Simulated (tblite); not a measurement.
**Molecular dynamics of C5H8 (part 1 of 2)**

System: C5H8.
Method: GFN2-xTB Langevin dynamics, gas phase (tblite 0.8.0).

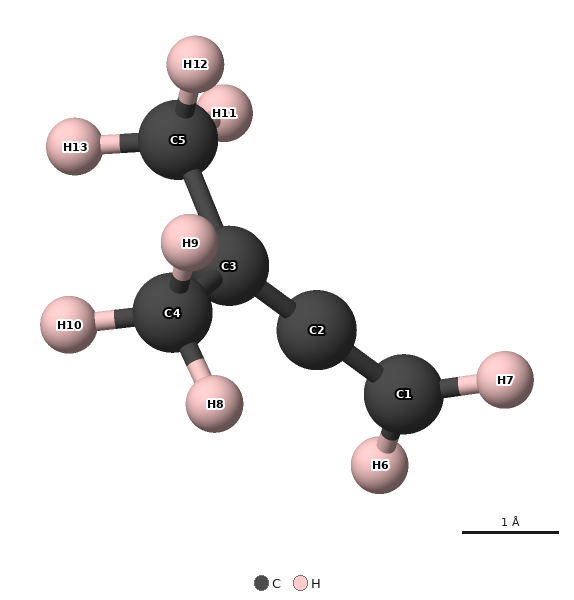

**Figure 1.** The starting structure (ball-and-stick view, seen at a tilt; atoms are numbered from 1 in the order of the input). Bond lengths as drawn: C–C 1.30 to 1.50 Å and C–H 1.08 to 1.09 Å.

Input
```
{"job": {"dt": 1.5, "steps": 8000, "equilibration": 400, "friction": 0.005, "h_mass": 4.0, "temperature": 600, "xc": "GFN2-xTB", "basis": "xTB", "kind": "md"}, "charge": 0, "multiplicity": 1}
C      2.375023    -0.309733    -0.011875
C      1.090764    -0.142023    -0.008174
C     -0.198029     0.025880    -0.004882
C     -1.153788    -1.126379     0.140977
C     -0.827389     1.384644    -0.146597
H      2.925269    -0.486206    -0.923833
H      2.956925    -0.281129     0.897013
H     -0.618093    -2.067135     0.237160
H     -1.777908    -0.984444     1.023229
H     -1.808350    -1.180973    -0.728875
H     -0.068906     2.156599    -0.246149
H     -1.441481     1.604771     0.726556
H     -1.471590     1.408074    -1.025461
```

The first line tells a small driver script what to run in tblite; the rest is the geometry in Å.

Launch command:
```bash
OMP_NUM_THREADS=1 python <driver script> task.json out
```

Output
```
t/fs     T/K   E - E0/eV
     0.0    588.7     0.0000
   525.0    409.5     0.6284
  1050.0    705.9     0.5190
  1575.0    455.5     0.4449
  2100.0    578.0     1.3193
  2625.0    499.8     1.4110
  3150.0    732.9     1.3578
  3675.0    608.1     0.4836
  4200.0    964.3     0.9843
  4725.0    485.5     1.1211
  5250.0    640.6     0.8919
  5775.0    542.4     0.9819
  6300.0    435.6     1.0654
  6825.0    544.0     0.9832
  7350.0    681.8     0.7440
  7875.0    638.0     0.6203
  8400.0    907.5     1.1105
  8925.0    602.1     0.7288
  9450.0    499.5     0.7856
  9975.0    611.0     0.5945
 10500.0    610.6     0.6714
 11025.0    568.3     0.4937
 11550.0    608.1     0.9008
 12075.0    659.7     0.8708
 12600.0    609.5     0.6117
```

Trajectory as extended XYZ (Å, eV, eV/Å), 25 frames, from step=0 to step=8400
```
13
Properties=species:S:1:pos:R:3:forces:R:3 step=0 time_fs=0.0 energy=-400.35737 temperature=588.7
C     2.3750   -0.3097   -0.0119    0.0000   0.0000   0.0010
C     1.0908   -0.1420   -0.0082    0.0000  -0.0010  -0.0020
C    -0.1980    0.0259   -0.0049    0.0010   0.0000   0.0000
C    -1.1538   -1.1264    0.1410    0.0000  -0.0010   0.0000
C    -0.8274    1.3846   -0.1466    0.0010   0.0000   0.0010
H     2.9253   -0.4862   -0.9238   -0.0030   0.0010   0.0000
H     2.9569   -0.2811    0.8970   -0.0010   0.0000   0.0000
H    -0.6181   -2.0671    0.2372    0.0010   0.0010   0.0000
H    -1.7779   -0.9844    1.0232    0.0000   0.0010   0.0000
H    -1.8084   -1.1810   -0.7289    0.0010   0.0010   0.0010
H    -0.0689    2.1566   -0.2461    0.0010   0.0010  -0.0010
H    -1.4415    1.6048    0.7266   -0.0010  -0.0020   0.0010
H    -1.4716    1.4081   -1.0255    0.0000  -0.0010  -0.0010
13
Properties=species:S:1:pos:R:3:forces:R:3 step=350 time_fs=525.0 energy=-399.72894 temperature=409.5
C     1.7393   -0.5535    1.7990   -0.9780  -0.4670  -0.7270
C     0.6535   -0.9307    1.1819    0.2700   0.4430  -0.0910
C    -0.3957   -1.1815    0.4496    1.0950  -0.7880  -0.4600
C    -0.9903   -2.5740    0.3332   -1.6330   2.0880  -0.8150
C    -1.0091   -0.1476   -0.5015    1.9370  -0.5690   0.8930
H     2.6992   -0.8109    1.4446    0.7690  -0.1990  -0.6730
H     1.7888   -0.0064    2.6892   -0.3600   0.4220   1.2450
H    -1.0041   -3.0897    1.2307    1.0530  -1.4340   1.4150
H    -2.0429   -2.2958    0.2861   -0.6390  -0.4060  -0.6940
H    -0.7229   -3.1134   -0.5817    0.2100   0.1450   0.5870
H    -0.1509    0.5451   -0.7212   -1.4080  -0.1850  -0.0150
H    -1.8152    0.2609    0.0918   -0.1650   0.6040  -0.4930
H    -1.3421   -0.6858   -1.3784   -0.1500   0.3450  -0.1720
13
Properties=species:S:1:pos:R:3:forces:R:3 step=700 time_fs=1050.0 energy=-399.83835 temperature=705.9
C     1.7171   -1.2080    1.0877    0.9120  -0.6390   0.6860
C     0.6727   -1.0526    0.3497    0.4010   1.0380   0.5800
C    -0.2938   -0.4857   -0.2828   -1.6510  -1.0250  -1.2280
C    -1.1722   -1.3446   -1.1837   -0.6310   0.6710   0.0210
C    -0.8589    0.8930   -0.0182    1.6700   0.9010   1.1610
H     2.7225   -1.1255    0.7001    0.0290   0.0840  -0.1420
H     1.6988   -1.6131    2.1008   -0.2360   0.0340  -0.3110
H    -0.9458   -2.4143   -1.2785    0.1600   0.5510   0.3050
H    -2.1803   -1.1924   -0.7796   -0.0310  -0.4940  -0.1050
H    -1.2071   -0.8953   -2.1731    0.1770  -0.0940  -0.2380
H     0.0834    1.5284    0.2335   -1.6860  -0.4650  -0.7620
H    -1.3749    0.8403    0.9720   -0.0990   0.1530  -0.9450
H    -1.5108    1.3461   -0.8213    0.9860  -0.7160   0.9780
13
Properties=species:S:1:pos:R:3:forces:R:3 step=1050 time_fs=1575.0 energy=-399.91250 temperature=455.5
C     1.1847   -2.2118   -0.9737   -0.2170  -1.3960  -0.9210
C     0.7113   -1.3883   -0.0994   -0.1480  -0.0390  -0.2000
C     0.1396   -0.4853    0.6411    0.9910  -0.7660  -0.1740
C    -1.0299    0.2684    0.1984   -2.2160  -1.9420   0.1020
C     0.6578   -0.0102    1.9295    1.9430  -0.8310   1.8390
H     1.9445   -1.9283   -1.7078   -0.2270   0.0000   0.3860
H     0.8092   -3.2724   -1.1368    0.5140   1.3370   0.5610
H    -1.2654    0.1179   -0.8520   -0.1210  -0.0010   0.1030
H    -1.8764   -0.0976    0.8578    0.3700   0.2210  -0.9200
H    -0.9495    1.2640    0.4396    0.3520   2.3660   0.2070
H     1.0095    1.0019    1.7732    0.5070   0.1940   0.0480
H     1.5079   -0.6721    2.3648   -1.1350   1.1080  -0.9440
H    -0.0441    0.0780    2.7486   -0.6130  -0.2500  -0.0850
13
Properties=species:S:1:pos:R:3:forces:R:3 step=1400 time_fs=2100.0 energy=-399.03806 temperature=578.0
C     2.0738   -1.6823    1.4763    3.0270   1.1490   0.7770
C     1.0664   -1.1981    0.8949   -3.6140   2.2140  -2.6310
C     0.1786   -0.5766    0.1207    0.7320  -3.2270   0.3250
C     0.7179   -0.1711   -1.2329   -0.5340   0.9800  -2.3740
C    -1.3153   -0.5811    0.4223    0.4100   2.4510  -1.8700
H     2.7628   -0.9382    1.9628   -0.5390  -1.3130   0.1500
H     2.4587   -2.5428    0.9997    0.5490  -1.1250   0.6510
H     1.7847   -0.4340   -1.4262   -0.8720  -0.0690   0.5540
H     0.1325   -0.5466   -2.2169    0.8550   0.3500   2.4210
H     0.6797    0.9449   -1.3669   -0.0780  -0.7460   0.3120
H    -1.3073    0.5395    0.5242   -1.4820  -0.7380   0.3530
H    -1.6863   -1.0953    1.2665    0.3860  -0.2770   1.0570
H    -2.0307   -0.8698   -0.3962    1.1590   0.3520   0.2750
13
Properties=species:S:1:pos:R:3:forces:R:3 step=1750 time_fs=2625.0 energy=-398.94642 temperature=499.8
C     0.7502   -0.6264    2.3661    1.3730  -0.2130   1.4570
C     0.2180   -0.8423    1.2193   -2.4590   1.2560  -1.6930
C    -0.3962   -0.7848    0.0600    3.4700   1.4320  -1.0730
C     0.6706   -0.2436   -1.1270   -0.3580   1.2960   2.4250
C    -1.7467   -1.0996   -0.5298    3.3070   1.9770  -0.4230
H     0.8109    0.2808    3.0719   -0.3650  -1.5650  -1.5090
H     1.3477   -1.5165    2.5839    0.2200   0.4900   1.0490
H     1.3039   -1.0450   -1.4034    0.2480  -0.7810  -0.4360
H     0.0662    0.1367   -1.9240   -0.1130  -0.0670  -0.4850
H     1.4304    0.6378   -0.8560   -1.8700  -1.7610   0.1120
H    -1.8988   -0.1696   -1.0661   -1.0100  -0.0440  -0.0960
H    -2.3816   -1.3094    0.2294   -2.1900  -0.5810   1.8270
H    -1.5749   -1.8667   -1.2112   -0.2520  -1.4390  -1.1530
13
Properties=species:S:1:pos:R:3:forces:R:3 step=2100 time_fs=3150.0 energy=-398.99962 temperature=732.9
C    -0.7011   -0.1279    2.3524   -1.8050  -0.7990   1.2840
C    -0.7036   -1.0035    1.3946    0.6400  -0.6740  -0.6460
C    -0.1703   -1.9447    0.6492   -0.7820  -0.1150  -0.1690
C     1.2954   -1.9096    0.6435    2.0660  -0.5920  -2.1200
C    -0.7888   -3.0635   -0.0919   -2.8300  -0.8210  -2.0110
H    -0.5875    0.9363    2.1929   -0.4220  -0.1610   0.2720
H    -1.2367   -0.5736    3.2942    1.5060   1.3570  -1.1110
H     1.8407   -2.7741    0.2380   -0.7380  -0.8550   0.6430
H     1.6823   -1.2440   -0.1655   -0.4450   0.7830   1.0560
H     1.6422   -1.7343    1.6203    0.8330   0.7320   0.8310
H    -1.2623   -2.8665   -1.1439    1.3210   0.3740   1.1980
H    -1.7888   -3.3164    0.3949    1.4860  -0.3380   0.0210
H    -0.1152   -3.9530   -0.2816   -0.8320   1.1080   0.7520
13
Properties=species:S:1:pos:R:3:forces:R:3 step=2450 time_fs=3675.0 energy=-399.87373 temperature=608.1
C    -2.4532   -0.6925    2.4928   -2.5570   0.7320   0.7630
C    -1.3910   -1.3611    2.3932    1.4130  -0.6650  -0.7920
C    -0.2518   -1.9267    2.2281    1.5810  -0.8240  -1.4030
C     1.0084   -1.2731    2.7096    0.8690   0.5020   0.7160
C    -0.0051   -3.2000    1.4371    0.6830  -0.2270  -0.4880
H    -2.9130   -0.0424    1.7765    0.2950   0.2180  -0.3410
H    -3.0817   -0.8856    3.3418   -0.3710   0.1330   0.4130
H     1.1971   -1.6451    3.7156    0.0810   0.0370   0.2810
H     1.9606   -1.4878    2.1636   -1.1240   0.1220  -0.0380
H     0.8812   -0.1812    2.7947    0.0860  -0.4190  -0.1170
H    -0.0782   -4.0993    2.0424   -0.9940  -0.1000  -0.0060
H     1.0533   -3.2726    1.1860    0.2660   0.5270  -0.1500
H    -0.5028   -3.2592    0.4404   -0.2280  -0.0360   1.1610
13
Properties=species:S:1:pos:R:3:forces:R:3 step=2800 time_fs=4200.0 energy=-399.37309 temperature=964.3
C    -2.7058   -1.5247    3.6241    1.3170   0.6490  -0.8930
C    -1.4937   -1.2279    3.1899   -1.2260  -0.0710  -0.5340
C    -0.2732   -1.2613    2.7004   -0.4260  -1.4470   1.2010
C     0.1686   -0.7946    1.3202   -1.7800   2.2550   1.6340
C     0.5670   -2.1299    3.6461    2.6020  -0.5940   0.0420
H    -3.2063   -2.3639    3.1631   -0.0150  -0.0980   0.1660
H    -3.3082   -0.9114    4.2679    0.1560   0.0530   0.1860
H    -0.7096   -0.2210    0.9889   -0.1120  -0.4360  -0.3910
H     0.9378   -0.0629    1.1419    0.8630   0.2100   1.0850
H     0.3886   -1.5506    0.6632    0.1640  -2.1330  -1.2050
H     1.3808   -1.4681    4.0963   -1.0060  -0.8110  -0.1870
H     1.1427   -2.9028    3.0754   -0.2680   0.7050  -0.1440
H     0.1379   -2.8143    4.4511   -0.2690   1.7190  -0.9590
13
Properties=species:S:1:pos:R:3:forces:R:3 step=3150 time_fs=4725.0 energy=-399.23623 temperature=485.5
C    -2.0210   -1.2607    0.4636   -2.1490   0.9100   0.7230
C    -1.0938   -1.7325    1.2082   -0.1730  -0.7370   1.3060
C    -0.2973   -1.9368    2.2155    1.2040   2.5450  -0.2270
C    -0.0561   -3.1375    3.0176   -1.1770  -2.3240  -0.0770
C     0.5152   -0.6023    2.4511    0.2910  -0.0510  -3.6810
H    -2.9976   -0.7750    0.9099    1.8910  -1.0540  -1.0080
H    -1.8916   -1.3558   -0.5719   -0.4050   0.2580  -1.2010
H    -0.7155   -4.0425    2.5113    1.7680   1.9480   1.3740
H     1.0027   -3.4489    3.1809   -0.7640   0.2600  -0.6200
H    -0.4495   -2.9539    4.0350   -0.0280  -0.2260  -0.3950
H     1.5871   -0.7225    2.0640   -1.3290   0.0390   0.4340
H     0.5880   -0.2566    3.4265   -0.2370   0.3120   1.6560
H     0.0241    0.2545    1.7519    1.1090  -1.8810   1.7170
13
Properties=species:S:1:pos:R:3:forces:R:3 step=3500 time_fs=5250.0 energy=-399.46544 temperature=640.6
C     0.1974   -1.9494   -0.5637   -4.2670   0.5510   0.8790
C     0.2059   -1.5372    0.6465    0.6490  -0.3200   2.1400
C     0.3218   -1.3320    1.9204    0.3610   0.6860   1.6340
C     0.1197   -2.3720    3.0497    0.4660   1.7940  -0.2370
C     0.7181    0.1049    2.3965   -1.5090  -2.9770   1.4300
H    -0.8406   -1.9728   -0.9363    0.8470  -0.1120  -0.8180
H     1.0395   -2.0206   -1.0819    2.7520  -0.7500  -2.2700
H    -0.1754   -1.7630    3.9410    0.3410  -0.9330  -0.5690
H    -0.6186   -3.0724    2.7877   -1.3500  -0.5320  -0.3180
H     0.9765   -3.0100    3.2237    0.5760   0.4660   0.2380
H     1.5116    0.0375    3.0974    1.2920  -0.1230  -0.0530
H    -0.0270    0.5842    2.9906   -1.1490   0.2470   0.1200
H     0.8512    0.5848    1.5178    0.9920   2.0050  -2.1760
13
Properties=species:S:1:pos:R:3:forces:R:3 step=3850 time_fs=5775.0 energy=-399.37543 temperature=542.4
C     2.6948   -1.2924   -1.6539   -0.8510   2.2240   3.7170
C     2.2983   -0.8502   -0.4413    1.6320  -1.9680  -1.6530
C     1.8630   -0.9175    0.7938   -1.7710   0.9280  -1.9990
C     2.5537   -1.4417    2.0047    0.6550   1.3550   0.5150
C     0.3353   -0.4820    0.7681    2.1490  -2.0960   2.8200
H     2.4243   -2.2614   -1.9019   -0.3310  -1.3440  -0.6570
H     3.2047   -0.6594   -2.3142    0.4500   0.4710  -0.8090
H     2.1074   -2.4422    2.2400    0.3870   1.1500   0.3260
H     3.6545   -1.5767    1.7504   -1.3410   0.1160   0.4920
H     2.4584   -0.5912    2.8327    0.1540  -2.1910  -1.2120
H     0.1025    0.0676    1.6636   -0.2140   0.0020   0.5250
H    -0.1404   -1.4610    0.7629   -0.5870   0.2740   0.0450
H     0.0629    0.0993   -0.0264   -0.3310   1.0790  -2.1110
13
Properties=species:S:1:pos:R:3:forces:R:3 step=4200 time_fs=6300.0 energy=-399.29202 temperature=435.6
C     2.7299   -0.5536   -2.1599    0.6770   0.9010   1.8590
C     2.0122   -1.5047   -1.6229    0.0350  -0.6960   1.0140
C     1.3616   -2.4527   -0.9496   -0.7780   1.0870  -0.4770
C     1.9257   -3.4441    0.0596    1.4960   2.5470  -0.3810
C    -0.1953   -2.5129   -1.0141    0.1240  -0.8340  -2.7010
H     3.1346   -0.5233   -3.1268    0.0630  -0.5330  -1.2530
H     3.2188    0.3615   -1.6201   -1.5100  -1.5440  -0.3100
H     1.5106   -4.4023    0.0261    0.0060  -1.4060  -0.6060
H     3.0357   -3.3220    0.2108   -1.0050  -0.7400  -0.7170
H     1.5391   -3.0076    0.9396   -0.5470   0.3550   1.5640
H    -0.8592   -2.2589   -0.1674    0.9710   0.2050  -0.5050
H    -0.4857   -3.5306   -1.3693    0.4010  -0.0420   1.0320
H    -0.4839   -2.0402   -2.0036    0.0660   0.6990   1.4820
```

The tblite run behind this (13 atoms in its input) needed 35 s on one thread of AMD EPYC 7B13, with a peak memory of 0.36 GiB. The host was shared with other jobs.
